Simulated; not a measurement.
## BiCl3 monolayer in a perpendicular field

Wanted: the out-of-plane response of the BiCl3 monolayer. A positive field points along +c.

Method: plane-wave DFT, PBE-D3(BJ), built-in PAW.

## 1. Starting point

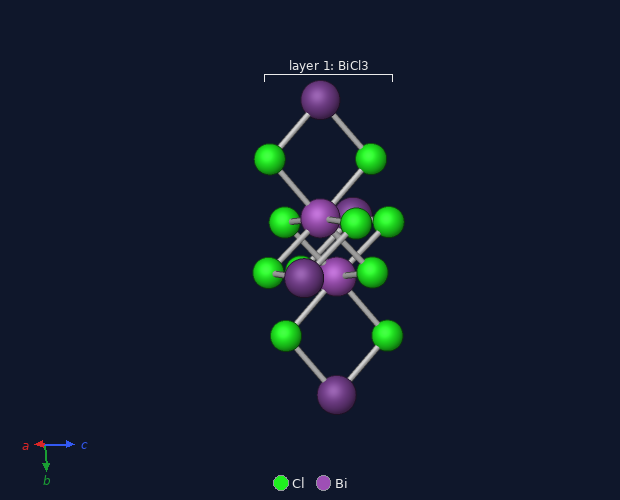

The starting structure, seen from the side, with the c axis across the page (chlorine green, bismuth purple). Some periodic images of atoms are drawn too.

The cell holds 8 atoms: 6 Cl and 2 Bi. Its edges and angles: a = 6.191 Å, b = 6.191 Å, c = 36.623 Å, α = 90.0°, β = 90.0°, γ = 120.0°. Vacuum lies along c.

Structure file:

```cif
data_structure
_symmetry_space_group_name_H-M 'P 1'
_symmetry_Int_Tables_number 1
_cell_length_a 6.1910
_cell_length_b 6.1910
_cell_length_c 36.6231
_cell_angle_alpha 90.000
_cell_angle_beta 90.000
_cell_angle_gamma 120.000
_cell_volume 1215.65
loop_
_atom_site_label
_atom_site_type_symbol
_atom_site_fract_x
_atom_site_fract_y
_atom_site_fract_z
_atom_site_occupancy
Cl1 Cl 0.64000 0.00000 0.46146 1
Cl2 Cl 0.00000 0.64000 0.46146 1
Cl3 Cl 0.36000 0.36000 0.46146 1
Bi4 Bi 0.33333 0.66667 0.50000 1
Bi5 Bi 0.66667 0.33333 0.50000 1
Cl6 Cl 0.36000 0.00000 0.53854 1
Cl7 Cl 0.00000 0.36000 0.53854 1
Cl8 Cl 0.64000 0.64000 0.53854 1
```

## 2. Relaxation

The starting cell is a guess, so the in-plane lattice and the atoms are relaxed first, with the slab cut off from its images along the normal.

Contents of input.yaml:

```yaml
crystal:
  lattice:
    - [6.191, 0.0, 0.0]
    - [-3.0955, 5.3615632748, 0.0]
    - [0.0, 0.0, 36.6230960004]
  atoms:
    - { symbol: Cl, position: [0.64, 0.0, 0.4614574366] }
    - { symbol: Cl, position: [0.0, 0.64, 0.4614574366] }
    - { symbol: Cl, position: [0.36, 0.36, 0.4614574366] }
    - { symbol: Bi, position: [0.3333333333, 0.6666666667, 0.5] }
    - { symbol: Bi, position: [0.6666666667, 0.3333333333, 0.5] }
    - { symbol: Cl, position: [0.36, 0.0, 0.5385425634] }
    - { symbol: Cl, position: [0.0, 0.36, 0.5385425634] }
    - { symbol: Cl, position: [0.64, 0.64, 0.5385425634] }
  periodic: [true, true, false]
kpoints:
  mp_grid: { grid: [6, 6, 1] }
hamiltonian:
  xc: pbe
  dispersion: d3bj
scf:
  occupations: { method: fermi_dirac, width: 0.05 }
  convergence: { dr2_threshold: 1.0e-09 }
relax:
  f_tol: 0.004
  max_steps: 90
  cell: {}
output:
  write_potential: true
  write_density: true
  volumetric_format: npy
```

On the command line:

```bash
dft run input.yaml --threads 2 --pin off --max-ram 3072MiB --backend cpu --events-out ev --progress --plain --runs-dir out
```

Numbers of over 12 decimals in the logs are rounded to 6 here.

Output:

```text
Warning: relax.cell: scf.convergence.dr2_threshold = 1e-9 eV is looser than the 4.86523922859e-10 eV advised for a relaxation that steers and ends on the stress (1e-10 eV for each atom of the cell: 8, times the square of relax.cell.stress_2d_tol = 0.05 N/m over 12.8 Å (the atoms' height at the walk's start and 5 Å past either face), 3.899e-2 GPa, over a crystal's default 0.05). What an SCF threshold leaves in a stress goes as its square root, and in the free energy as the threshold itself, and one threshold admits the most on a small cell: [figures from the program's tests cut] Set scf.convergence.dr2_threshold to 4.86523922859e-10 eV or tighter. [rest of the remark cut]
Engine: dft, x86_64-unknown-linux-gnu
Pseudopotentials: kind: paw
Pseudopotential: Cl, paw, valence charge 7, recommended cutoff 420 eV (normal), Cl.paw
Pseudopotential: Bi, paw, valence charge 15, recommended cutoff 420 eV (normal), Bi.paw
Functional definition: PBE
  parameter kappa = 0.804
  parameter beta = 0.066725
  exchange = pbe_x(kappa = kappa, mu = beta*pi^2/3)
  correlation = pbe_c(beta = beta)
Crystal: 8 atoms, lattice volume = 1215.646 Å³
Basis set: ecut = 420 eV, 23769 PW (Γ), exchange–correlation on 90×90×500 points (8 copies of the dense FFT grid, shifted against one another)
Bands: 44, of which v1, the nominal top of the filled ones, is band 36 counted from 1 (35 counted from 0)
Symmetry: 12 space group operations
Space group: P-31m (ITA 162), of the structure as read, at distance tolerance 1.1e-4 Å
k-points: 7 of 36
Non-local potential: Cl, projectors of the file, l = 0: 2, l = 1: 2, l = 2: 2
Non-local potential: Bi, projectors of the file, l = 0: 2, l = 1: 2, l = 2: 2, l = 3: 2
PAW form: soft (Blöchl's): semilocal exchange-correlation on the pseudo side does not see the compensation charge
PAW one-centre angular grid: Cl, 110 points (default); XC on 64 Gauss nodes
PAW one-centre angular grid: Bi, 590 points (default); XC on 64 Gauss nodes
Initial density: superposition of atomic densities (neutral atoms: chi_scale 0, normalization atom), corrected by the library's trained network
Initial wavefunctions: pseudopotential atomic-orbital guess
Functional: x = pbe(κ = 0.804, μ = 0.219515), c = pbe(β = 0.066725)
SCF iter   1: F=—  HF=-31273.738805 eV  |F-HF|=—  |Δ(HF+E_count)|=         —  Δρ=1.04e-3  dr2=1.38e-2  ethr=1.77e-3  ⟨swp⟩=20.4  Hψ=2269  notcnv=0
preconditioner: auto → Resta (q_TF=auto, 1.703 Å⁻¹)  ε∞=1.4  [insulator: Δε(μ)=3.374 eV  Ē_g=11.839 eV  σ=0.050 eV  W_gap=1.00  n_scr=108 (ndim 8)  ℏωp=7.7 eV  f_vac=0.817  D(μ)=0.00/eV (n_scr^D=0)  ε∞_Penn≈1.4  vacuum switching on, ρ_ref=1.0e-2 e/Å³]
SCF iter   2: F=—  HF=-31273.738433 eV  |F-HF|=—  |Δ(HF+E_count)|=   3.72e-4  Δρ=3.81e-4  dr2=1.15e-3  ethr=1.92e-5  ⟨swp⟩=3.4  Hψ=866  notcnv=0  defer=16
SCF iter   3: F=—  HF=-31273.739389 eV  |F-HF|=—  |Δ(HF+E_count)|=   9.56e-4  Δρ=1.59e-4  dr2=2.11e-4  ethr=1.60e-6  ⟨swp⟩=2.9  Hψ=688  notcnv=0  defer=16
SCF iter   4: F=—  HF=-31273.739845 eV  |F-HF|=—  |Δ(HF+E_count)|=   4.56e-4  Δρ=1.92e-5  dr2=3.77e-6  ethr=2.93e-7  ⟨swp⟩=2.6  Hψ=517  notcnv=0  defer=16
SCF iter   5: F=—  HF=-31273.739793 eV  |F-HF|=—  |Δ(HF+E_count)|=   5.23e-5  Δρ=7.03e-6  dr2=8.21e-7  ethr=5.23e-9  ⟨swp⟩=2.9  Hψ=654  notcnv=0  defer=16
SCF iter   6: F=—  HF=-31273.739793 eV  |F-HF|=—  |Δ(HF+E_count)|=   3.78e-8  Δρ=2.23e-6  dr2=7.18e-8  ethr=1.14e-9  ⟨swp⟩=3.1  Hψ=613  notcnv=0  defer=16
SCF iter   7: F=—  HF=-31273.739793 eV  |F-HF|=—  |Δ(HF+E_count)|=   4.22e-7  Δρ=1.01e-6  dr2=1.94e-8  ethr=9.97e-11  ⟨swp⟩=2.7  Hψ=602  notcnv=0  defer=16
SCF iter   8: F=—  HF=-31273.739793 eV  |F-HF|=—  |Δ(HF+E_count)|=   2.41e-8  Δρ=3.53e-7  dr2=1.06e-9  ethr=2.69e-11  ⟨swp⟩=2.9  Hψ=571  notcnv=0  defer=16
SCF iter   9: F=-31273.739793 eV  HF=-31273.739793 eV  |F-HF|=3.97e-10  |Δ(HF+E_count)|=   5.01e-9  Δρ=8.62e-8  dr2=6.94e-11  ethr=1.39e-12  ⟨swp⟩=11.4  Hψ=2493  notcnv=0
SCF 1 converged in 9 iterations: F = -31273.739793 eV  dr2 = 6.94e-11
  greatest PAW one-centre occupation: 0.992 electrons in one spin orbital (limit 2), on the Bi atom at site 4 (counted from 0), in its partial waves of l = 2
relax step   1: F+E_penalty+E_count = -31273.73979303 eV  Δ(F+E_penalty+E_count) = +0.000e0 eV  max|allowed force component| = 3.895e0 eV/Å  Δτ_max = 0.0000 Å  P = +17.433 N/m  Ω = 1215.646 Å³  fix = [c, alpha, beta]  reactions: c +0.000 N/m  (9 SCF iters, accepted)
Crystal: 8 atoms, lattice volume = 1250.587 Å³
Basis set: ecut = 420 eV, 24531 PW (Γ), exchange–correlation on 90×90×500 points (8 copies of the dense FFT grid, shifted against one another)
Initial density: handed on by an earlier stage of this run
Initial wavefunctions: those handed on with the density
iter 1 solved again at ethr=7.87e-4 eV; its pass at ethr=3.10e-3 eV (dr2=5.67e-1 eV) is discarded
SCF iter   1: F=—  HF=-31278.070725 eV  |F-HF|=—  |Δ(HF+E_count)|=         —  Δρ=3.97e-3  dr2=5.71e-1  ethr=7.87e-4  ⟨swp⟩=2.4  Hψ=1966  notcnv=0  defer=1
preconditioner: auto → Resta (q_TF=auto, 1.695 Å⁻¹)  ε∞=1.5  [insulator: Δε(μ)=3.812 eV  Ē_g=10.938 eV  σ=0.050 eV  W_gap=1.00  n_scr=108 (ndim 8)  ℏωp=7.6 eV  f_vac=0.810  D(μ)=0.00/eV (n_scr^D=0)  ε∞_Penn≈1.5  vacuum switching on, ρ_ref=8.7e-3 e/Å³]
SCF iter   2: F=—  HF=-31277.918953 eV  |F-HF|=—  |Δ(HF+E_count)|=   1.52e-1  Δρ=1.82e-3  dr2=6.45e-2  ethr=7.87e-4  ⟨swp⟩=4.0  Hψ=692  notcnv=0  defer=4
SCF iter   3: F=—  HF=-31277.908116 eV  |F-HF|=—  |Δ(HF+E_count)|=   1.08e-2  Δρ=8.13e-4  dr2=5.48e-3  ethr=8.95e-5  ⟨swp⟩=2.7  Hψ=579  notcnv=0  defer=4
SCF iter   4: F=—  HF=-31277.907971 eV  |F-HF|=—  |Δ(HF+E_count)|=   1.45e-4  Δρ=1.99e-4  dr2=4.30e-4  ethr=7.61e-6  ⟨swp⟩=3.0  Hψ=706  notcnv=0  defer=4
SCF iter   5: F=—  HF=-31277.907988 eV  |F-HF|=—  |Δ(HF+E_count)|=   1.73e-5  Δρ=5.81e-5  dr2=2.68e-5  ethr=5.97e-7  ⟨swp⟩=2.9  Hψ=625  notcnv=0  defer=4
SCF iter   6: F=—  HF=-31277.907963 eV  |F-HF|=—  |Δ(HF+E_count)|=   2.47e-5  Δρ=1.45e-5  dr2=2.21e-6  ethr=3.72e-8  ⟨swp⟩=3.3  Hψ=726  notcnv=0  defer=4
SCF iter   7: F=—  HF=-31277.907919 eV  |F-HF|=—  |Δ(HF+E_count)|=   4.45e-5  Δρ=2.90e-6  dr2=6.96e-8  ethr=3.07e-9  ⟨swp⟩=2.7  Hψ=518  notcnv=0  defer=4
SCF iter   8: F=—  HF=-31277.907919 eV  |F-HF|=—  |Δ(HF+E_count)|=   9.44e-8  Δρ=1.01e-6  dr2=9.51e-9  ethr=9.67e-11  ⟨swp⟩=2.7  Hψ=608  notcnv=0  defer=4
SCF iter   9: F=-31277.907919 eV  HF=-31277.907919 eV  |F-HF|=5.86e-10  |Δ(HF+E_count)|=   8.53e-9  Δρ=2.05e-7  dr2=5.47e-10  ethr=1.39e-12  ⟨swp⟩=10.3  Hψ=2916  notcnv=0
SCF 2 converged in 9 iterations: F = -31277.907919 eV  dr2 = 5.47e-10
[...]
relax step   6: F+E_penalty+E_count = -31279.18377441 eV  Δ(F+E_penalty+E_count) = -2.217e-3 eV  max|allowed force component| = 1.992e-2 eV/Å  Δτ_max = 0.0159 Å  P = -0.039 N/m  Ω = 1527.259 Å³  energy of the carried Pulay correction = -7.334e-3 eV  fix = [c, alpha, beta]  reactions: c -0.000 N/m  (7 SCF iters, accepted)
relax step   7: F+E_penalty+E_count = -31279.18409161 eV  Δ(F+E_penalty+E_count) = -3.172e-4 eV  max|allowed force component| = 3.658e-3 eV/Å  Δτ_max = 0.0065 Å  P = +0.017 N/m  Ω = 1529.792 Å³  energy of the carried Pulay correction = -7.387e-3 eV  fix = [c, alpha, beta]  reactions: c +0.000 N/m  (7 SCF iters, accepted)
relax step   8: F+E_penalty+E_count = -31279.19882843 eV  Δ(F+E_penalty+E_count) = -1.474e-2 eV  max|allowed force component| = 3.081e-3 eV/Å  Δτ_max = 0.0000 Å  P = +0.095 N/m  Ω = 1529.792 Å³  fix = [c, alpha, beta]  reactions: c +0.000 N/m  stress off target by 9.49e-2 N/m on what of the cell is left free  SCF on the basis re-selected at this cell (its energy is not comparable with the rows above)  (6 SCF iters)
relax step   9: F+E_penalty+E_count = -31279.19970719 eV  Δ(F+E_penalty+E_count) = -8.788e-4 eV  max|allowed force component| = 3.095e-3 eV/Å  Δτ_max = 0.0076 Å  P = +0.018 N/m  Ω = 1539.900 Å³  energy of the carried Pulay correction = -1.441e-4 eV  fix = [c, alpha, beta]  reactions: c +0.000 N/m  (7 SCF iters, accepted)
relax step  10: F+E_penalty+E_count = -31279.19977999 eV  Δ(F+E_penalty+E_count) = -7.280e-5 eV  max|allowed force component| = 5.398e-5 eV/Å  Δτ_max = 0.0060 Å  P = +0.000 N/m  Ω = 1545.029 Å³  energy of the carried Pulay correction = -2.186e-4 eV  fix = [c, alpha, beta]  reactions: c +0.000 N/m  (6 SCF iters, accepted)
iter 1 solved again at ethr=4.59e-7 eV; its pass at ethr=3.10e-3 eV (dr2=3.30e-4 eV) is discarded
SCF iter   1: F=—  HF=-31279.198990 eV  |F-HF|=—  |Δ(HF+E_count)|=         —  Δρ=1.69e-5  dr2=1.36e-7  ethr=4.59e-7  ⟨swp⟩=5.7  Hψ=3146  notcnv=0
eigensolver tolerance schedule: the retry pair's looser diagonalisation over-reported the residual by 2433.70 of it (diagonalisation noise at 0.56 of the residual, at the tolerance the schedule requests for it); recorded, not acted on — ethr = c·dr2/N_el stays at c = 1.0e-1
preconditioner: auto → Resta (q_TF=auto, 1.637 Å⁻¹)  ε∞=1.5  [insulator: Δε(μ)=3.418 eV  Ē_g=10.041 eV  σ=0.050 eV  W_gap=1.00  n_scr=108 (ndim 8)  ℏωp=6.8 eV  f_vac=0.815  D(μ)=0.00/eV (n_scr^D=0)  ε∞_Penn≈1.5  vacuum switching on, ρ_ref=7.3e-3 e/Å³]
SCF iter   2: F=—  HF=-31279.199554 eV  |F-HF|=—  |Δ(HF+E_count)|=   5.64e-4  Δρ=8.42e-6  dr2=3.99e-8  ethr=1.88e-10  ⟨swp⟩=4.7  Hψ=1088  notcnv=0
SCF iter   3: F=—  HF=-31279.199883 eV  |F-HF|=—  |Δ(HF+E_count)|=   3.29e-4  Δρ=3.03e-6  dr2=1.10e-8  ethr=5.54e-11  ⟨swp⟩=4.0  Hψ=714  notcnv=0
iter 4 met the thresholds in force, and the SCF goes on: an eigenvalue changes by 3.03 meV, over its tolerance of 1.04 meV (output.eigenvalues, Limitations)
SCF iter   4: F=-31279.199986 eV  HF=-31279.199979 eV  |F-HF|=6.21e-6  |Δ(HF+E_count)|=   9.59e-5  Δρ=4.14e-7  dr2=2.29e-10  ethr=1.39e-12  ⟨swp⟩=22.7  Hψ=2968  notcnv=0
SCF iter   5: F=-31279.199986 eV  HF=-31279.199986 eV  |F-HF|=2.25e-8  |Δ(HF+E_count)|=   6.19e-6  Δρ=4.29e-8  dr2=3.52e-11  ethr=1.00e-12  ⟨swp⟩=13.6  Hψ=2191  notcnv=0
SCF 11 converged in 5 iterations: F = -31279.199986 eV  dr2 = 3.52e-11
relax step  11: F+E_penalty+E_count = -31279.19998563 eV  Δ(F+E_penalty+E_count) = -2.056e-4 eV  max|allowed force component| = 6.869e-5 eV/Å  Δτ_max = 0.0000 Å  P = -0.000 N/m  Ω = 1545.029 Å³  fix = [c, alpha, beta]  reactions: c -0.000 N/m  stress off target by 1.95e-4 N/m on what of the cell is left free  SCF on the basis re-selected at this cell (its energy is not comparable with the rows above)  (5 SCF iters)
basis re-selected at this cell: Δ(F+E_penalty+E_count) = -2.056e-4 eV, ΔP = -0.000 N/m vs the last step (what re-selecting the basis moved, of the pressure what is left beyond the Pulay correction that the steps carried, after the strain that the cell walked since its last selection, with what the two solves' SCF thresholds leave and, on support functions, any second-order correction that the steps lacked; it is no m [...]
WARN: The output density's exchange-correlation potential varies sharply where the density is thin. Do not read a vacuum level from v_tot or v_xc, or from such a field of the output density. On a cell that repeats whose density bears no net charge and no dipole along the vacuum's axis use v_es (v_loc + v_h of the components); under efield.dipole_correction with no amplitude use v_es + v_field, which holds any externa [...]
SCF converged after 5 iterations
an eigenvalue changed by more than its tolerance at an iteration that met the thresholds in force, so the SCF went on 1 time: the last check found none over its tolerance
Free energy (F): -31279.199986 eV
Harris-Foulkes:  -31279.199986 eV  (|F-HF|=2.25e-8)
Internal energy: -31279.199986 eV  (E = F + TS)
E sigma→0 (E₀):  -31279.199986 eV
Fermi energy:    -5.978109 eV
--- Per-component energies (eV) ---
  E_band       = -1242.973248
  E_kinetic    = 1562.266389
  E_local      = -90706.485013  (includes V_loc(G=0)·N_el)
  E_nonlocal   = 1298.035175
  E_hartree    = 44086.870440
  E_xc         = -945.113019
  E_vxc        = -1019.199588  (∫ρ·V_xc dr)
  E_paw        = -25279.566621  (= ΣΔE_a)
  E_vpaw       = -551.331982  (= ΣTr[D̂ρ^β])
  E_aug_tail   = -0.000290  (compensation charges beyond the density's cutoff)
  E_ewald      = 38705.948989
  E_disp       = -1.156035  (pairwise vdW)
  E_smearing   = -0.000000  (= −TS)
  E_closure    = -0.000000  (closes the sum)
  Σ components = -31279.199986   (vs F -31279.199986, Δ=0.00e0)
--- Forces (eV/Å), atoms counted from 1 ---
  atom   1  Cl    -0.00006869     0.00000000     0.00001498
  atom   2  Cl     0.00003435    -0.00005949     0.00001498
  atom   3  Cl     0.00003435     0.00005949     0.00001498
  atom   4  Bi     0.00000000     0.00000000     0.00000000
  atom   5  Bi     0.00000000    -0.00000000    -0.00000000
  atom   6  Cl     0.00006869     0.00000000    -0.00001498
  atom   7  Cl    -0.00003435     0.00005949    -0.00001498
  atom   8  Cl    -0.00003435    -0.00005949    -0.00001498
  max |Σ_I F_I| component: 5.83e-19 eV/Å
--- 2D stress c σ (N/m, compression-positive) ---
       -0.000195       0.000000      -0.000000
        0.000000      -0.000195      -0.000000
       -0.000000      -0.000000      -0.000000
  P = ½ c Tr σ = -0.0002 N/m
--- Band table (eV; the first three rows and the last of 7) ---
  k-point 0: bands = [... 32 lower, -8.3926, -8.3926, -7.9426, -7.7750, -4.3519, -3.4153, -3.4153, -3.0171, ... 4 higher]
  k-point 1: bands = [... 32 lower, -8.4064, -8.3972, -7.8591, -7.7698, -4.2132, -3.4460, -3.4222, -3.0527, ... 4 higher]
  k-point 2: bands = [... 32 lower, -8.4345, -8.4150, -7.8132, -7.7752, -3.9870, -3.5189, -3.4379, -3.0988, ... 4 higher]
  k-point 6: bands = [... 32 lower, -8.3876, -8.3876, -7.8366, -7.8366, -3.8639, -3.8639, -3.3855, -3.0324, ... 4 higher]
--- Relaxed structure (9 steps of the walk, 9 accepted, 2 SCFs on fresh bases) ---
  F+E_penalty+E_count = -31279.19998563 eV   max|allowed force component| = 6.869e-5 eV/Å   (the final SCF, on the basis selected at the relaxed cell)
  cell:  # Å, volume = 1545.0294 Å³
    - [6.979520, 0, 0]
    - [-3.489760, 6.044441, 0]
    - [0, 0, 36.6230960004]
  atoms:
    - { symbol: Cl, position: [0.645671, -1.000976856696467e-18, 0.457475] }
    - { symbol: Cl, position: [5.551115123125783e-17, 0.645671, 0.457475] }
    - { symbol: Cl, position: [0.354329, 0.354329, 0.457475] }
    - { symbol: Bi, position: [0.333333, 0.666667, 0.5] }
    - { symbol: Bi, position: [0.666667, 0.333333, 0.5] }
    - { symbol: Cl, position: [0.354329, -1.0009768566964614e-18, 0.542525] }
    - { symbol: Cl, position: [0, 0.354329, 0.542525] }
    - { symbol: Cl, position: [0.645671, 0.645671, 0.542525] }
```

Run time: 1.9 min. Hardware: 2 threads of Intel Xeon 6975P-C (Granite Rapids), shared host; peak memory 1.8 GiB; 3.8 min of CPU time.

Relaxation path:

```csv
step,energy less that of the first step (eV),largest force component (eV/Å),volume (Å³)
1,0.0000,3.8950,1215.65
2,-4.1681,1.2343,1250.59
3,-5.1630,0.3637,1353.05
4,-5.4117,0.0446,1461.26
5,-5.4418,0.0320,1512.45
6,-5.4440,0.0199,1527.26
7,-5.4443,0.0037,1529.79
8*,-5.4590,0.0031,1529.79
9,-5.4599,0.0031,1539.90
10,-5.4600,0.0001,1545.03
11*,-5.4602,0.0001,1545.03
```

Relaxation steps marked * repeat the geometry before them on a plane-wave basis chosen anew for their cell, so energy and pressure can jump there.

Forces are held to the 12 operations that the run works with; a distortion that breaks them can't arise in this run.

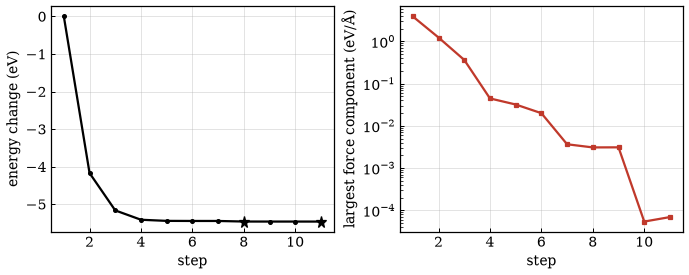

Energy and largest force along the relaxation. Stars mark steps on a basis chosen anew.

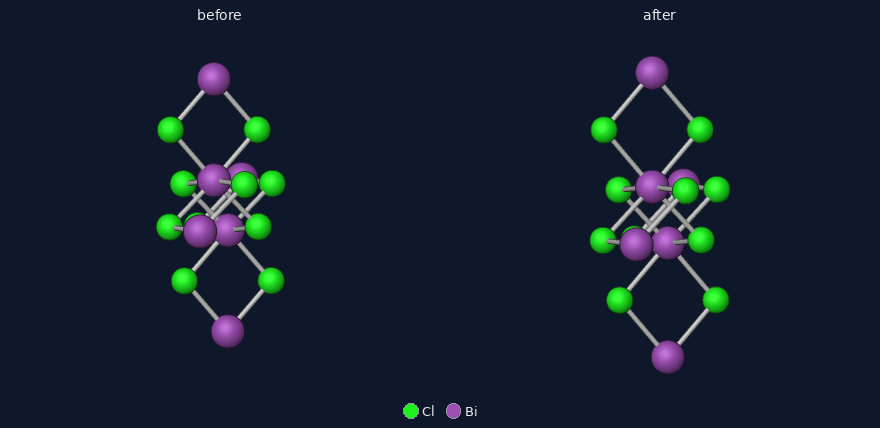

The structure before and after the relaxation, drawn at the same scale.

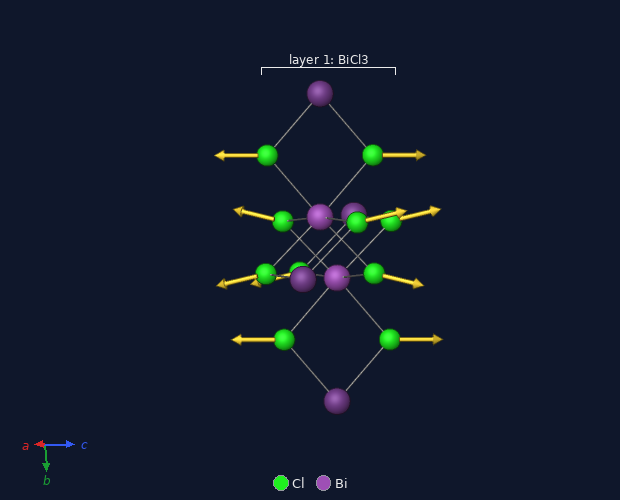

Displacements in the relaxation, exaggerated, measured against the changing cell; the longest in the cell stands for 0.15 Å. Some periodic images of atoms are drawn too.

```csv
cell as run,before,after,change
a (Å),6.191,6.980,+12.7 %
b (Å),6.191,6.980,+12.7 %
```

The atoms that moved most (Å, along periodic axes as changes of fractional coordinates times the final cell, across vacuum about the mean position):

```csv
atom,dx,dy,dz,length
Cl8,0.020,0.034,0.146,0.151
Cl6,-0.040,0.000,0.146,0.151
Cl7,0.020,-0.034,0.146,0.151
Cl2,-0.020,0.034,-0.146,0.151
Cl1,0.040,0.000,-0.146,0.151
Cl3,-0.020,-0.034,-0.146,0.151
```

Final coordinates:

```cif
data_structure
_symmetry_space_group_name_H-M 'P 1'
_symmetry_Int_Tables_number 1
_cell_length_a 6.9795
_cell_length_b 6.9795
_cell_length_c 36.6231
_cell_angle_alpha 90.000
_cell_angle_beta 90.000
_cell_angle_gamma 120.000
_cell_volume 1545.03
loop_
_atom_site_label
_atom_site_type_symbol
_atom_site_fract_x
_atom_site_fract_y
_atom_site_fract_z
_atom_site_occupancy
Cl1 Cl 0.64567 0.00000 0.45748 1
Cl2 Cl 0.00000 0.64567 0.45748 1
Cl3 Cl 0.35433 0.35433 0.45748 1
Bi4 Bi 0.33333 0.66667 0.50000 1
Bi5 Bi 0.66667 0.33333 0.50000 1
Cl6 Cl 0.35433 0.00000 0.54252 1
Cl7 Cl 0.00000 0.35433 0.54252 1
Cl8 Cl 0.64567 0.64567 0.54252 1
```

This step gave:

```yaml
gap_on_the_k_mesh: 3.418 eV
```

The lattice constant a goes from 6.191 to 6.980 Å.

[end of part 1 of 2]

[Logs are printed without paths, hosts, clocks, repeated set-up lines and the standing remarks that a program may print on its own settings, such as how far it seeks lower states.]

[Hosts, paths, dates, database ids (printed as entryN), source tags and the programs' standing remarks are cut or masked in the printed files.]

[Maps of the electrostatic potential energy from the program leave out the sawtooth potential of an applied field or a dipole correction, so their vacuum need not be flat; planar profiles and work functions include it.]
